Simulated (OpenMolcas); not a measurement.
# SiH3O (SMILES O[SiH2]): levels of theory compared

Aim: a comparison of 3 runs (UHF/STO-3G, UM06-2X/STO-3G, UPBE0/STO-3G) of SiH3O. 

Program for the calculation: OpenMolcas 26.06.

1 further run of the same task is left out (set aside as unsound or not needed).

**1. The molecule**

SiH3O: 5 atoms, total charge 0, spin state doublet. SMILES: `O[SiH2]`. The Si2–H4 distance was set to 1.823 Å, away from the relaxed value.

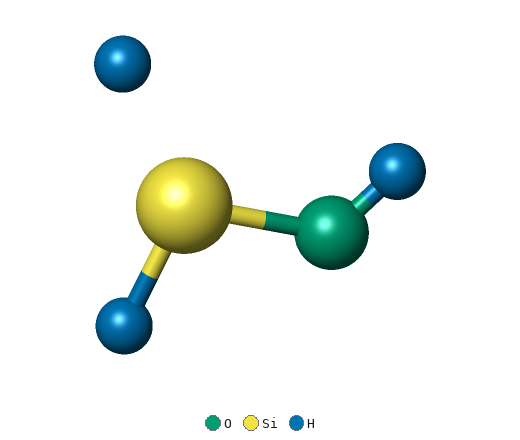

The structure, seen from a chosen angle (oxygen teal, silicon yellow, hydrogen blue).

**2. A single-point energy at UHF/STO-3G (run 1)**

Contents of run.input:

```
* H3OSi Hartree-Fock

&GATEWAY
 BasLib
 $CurrDir
 Coord
 5
 bohr
 O      1.64214555    -0.53835085     1.72940365
 Si     0.59262945     0.92752860    -0.78846744
 H      1.96033763    -2.30883525     1.76028177
 H     -2.35236887    -0.47919675    -1.89116232
 H      0.51318536     3.52418238     0.07207604
 Basis
 STO-3G
 Group
 NoSym

&SEWARD

&SCF
 UHF
 Spin
 2
 Thresholds
 1e-10 1e-07 1e-07 1e-05
 PrOrbitals
 1 1
```

The basis set STO-3G is read from a file made from the Basis Set Exchange's data (not shown).

The run is started by

```bash
export MOLCAS_MEM=1860
pymolcas run.input > run.log
```

What it wrote:

```text
--- Start Module: gateway ---
[...]
--- Stop Module: gateway /rc=_RC_ALL_IS_WELL_ ---
--- Start Module: seward ---
[...]
      Basis functions           17
--- Stop Module: seward /rc=_RC_ALL_IS_WELL_ ---
--- Start Module: scf ---
[...]
       Convergence after  16 Iterations
[...]
::    Total SCF energy                               -361.0774894824
[...]
      Total spin, S                                     0.5118460197
[...]
      Total electronic charge=   25.000000
      Total            charge=   -0.000000
[...]
      Dipole Moment (debye):
      Origin of the operator (angstrom)=    0.4838    0.2036    0.0624
                   X=  5.4049E-01               Y= -7.0527E-01               Z= -1.0184E+00           Total=  1.3515E+00
      Quadrupole Moment (debye*angstrom):
[...]
--- Stop Module: scf /rc=_RC_ALL_IS_WELL_ ---
[...]
```

Run time: 1.8 s. Hardware: 1 thread of Arm Neoverse V1, shared host; peak memory 0.37 GiB.

**3. A single-point energy at UM06-2X/STO-3G (run 2)**

Contents of run.inp:

```
&GATEWAY
 BASLIB = $CurrDir
 COORD
 5
 bohr
 O      1.64214555    -0.53835085     1.72940365
 Si     0.59262945     0.92752860    -0.78846744
 H      1.96033763    -2.30883525     1.76028177
 H     -2.35236887    -0.47919675    -1.89116232
 H      0.51318536     3.52418238     0.07207604
 BASIS = STO-3G
 GROUP = NoSym

&SEWARD
 GRIDINPUT
 Grid=UltraFine
 End of Grid

&SCF
 UHF
 SPIN = 2
 KSDFT = M062X
 THRESHOLDS = 1e-10 1e-07 1e-07 1e-05
 PRORBITALS = 1 1
```

The basis set STO-3G is read from a file made from the Basis Set Exchange's data (not shown).

The run is started by

```bash
export MOLCAS_MEM=1860
pymolcas run.inp > run.log
```

What it wrote:

```text
--- Start Module: gateway ---
[...]
--- Stop Module: gateway /rc=_RC_ALL_IS_WELL_ ---
--- Start Module: seward ---
[...]
      Basis functions           17
--- Stop Module: seward /rc=_RC_ALL_IS_WELL_ ---
--- Start Module: scf ---
[...]
       Convergence after  15 Iterations
[...]
::    Total KS-DFT energy                            -361.9919013721
[...]
      Total spin, S                                     0.5014115595
[...]
      Total electronic charge=   25.000000
      Total            charge=   -0.000000
[...]
      Dipole Moment (debye):
      Origin of the operator (angstrom)=    0.4838    0.2036    0.0624
                   X=  5.9109E-01               Y= -9.8893E-01               Z= -4.8377E-01           Total=  1.2496E+00
      Quadrupole Moment (debye*angstrom):
[...]
--- Stop Module: scf /rc=_RC_ALL_IS_WELL_ ---
[...]
```

It took 9.3 s on 1 thread of Arm Neoverse V1, shared host; peak memory 0.37 GiB.

**4. A single-point energy at UPBE0/STO-3G (run 3)**

Contents of run.input:

```
&GATEWAY
 BASLIB=$CurrDir
 COORD
 5
 bohr
 O      1.64214555    -0.53835085     1.72940365
 Si     0.59262945     0.92752860    -0.78846744
 H      1.96033763    -2.30883525     1.76028177
 H     -2.35236887    -0.47919675    -1.89116232
 H      0.51318536     3.52418238     0.07207604
 BASIS=STO-3G
 GROUP=NoSym

&SEWARD
 GRIDINPUT
 Grid=UltraFine
 End of Grid

&SCF
 UHF
 SPIN=2
 KSDFT=PBE0
 THRESHOLDS=1e-10 1e-07 1e-07 1e-05
 PRORBITALS=1 1
```

The basis set STO-3G is read from a file made from the Basis Set Exchange's data (not shown).

The run is started by

```bash
export MOLCAS_MEM=1860
pymolcas run.input > run.log
```

What it wrote:

```text
--- Start Module: gateway ---
[...]
--- Stop Module: gateway /rc=_RC_ALL_IS_WELL_ ---
--- Start Module: seward ---
[...]
      Basis functions           17
--- Stop Module: seward /rc=_RC_ALL_IS_WELL_ ---
--- Start Module: scf ---
[...]
       Convergence after  14 Iterations
[...]
::    Total KS-DFT energy                            -361.8003925912
[...]
      Total spin, S                                     0.5013740980
[...]
      Total electronic charge=   25.000000
      Total            charge=   -0.000000
[...]
      Dipole Moment (debye):
      Origin of the operator (angstrom)=    0.4838    0.2036    0.0624
                   X=  5.6954E-01               Y= -1.0242E+00               Z= -2.8955E-01           Total=  1.2071E+00
      Quadrupole Moment (debye*angstrom):
[...]
--- Stop Module: scf /rc=_RC_ALL_IS_WELL_ ---
[...]
```

Run time: 6.3 s. Hardware: 1 thread of Arm Neoverse V1, shared host; peak memory 0.37 GiB.

**5. Overview of the runs**

```tsv
run	level	integration grid	energy (Eh)	dipole moment (D)	HOMO energy (eV)	LUMO energy (eV)	wall time
1	UHF/STO-3G	–	-361.077489	1.35	-5.75	6.23	1.8 s
2	UM06-2X/STO-3G	UltraFine	-361.991901	1.25	-3.28	2.79	9.3 s
3	UPBE0/STO-3G	UltraFine	-361.800393	1.21	-2.10	1.80	6.3 s
```

**6. Results**

```
                                 quantity          value
                      run 3: total energy  -361.80039 Eh
                     run 3: dipole moment         1.21 D
run 3: HOMO energy (highest over α and β)       -2.10 eV
 run 3: LUMO energy (lowest over α and β)        1.80 eV
                              run 3: ⟨S²⟩          0.753
```

The dipole moment (its size) runs from 1.21 D (UPBE0/STO-3G) to 1.35 D (UHF/STO-3G). Totals of different functionals can't be ranked against each other. In runs 1, 2, 3 the basis is minimal, so the values are rough. All runs together took 17 s, the longest 9.3 s.
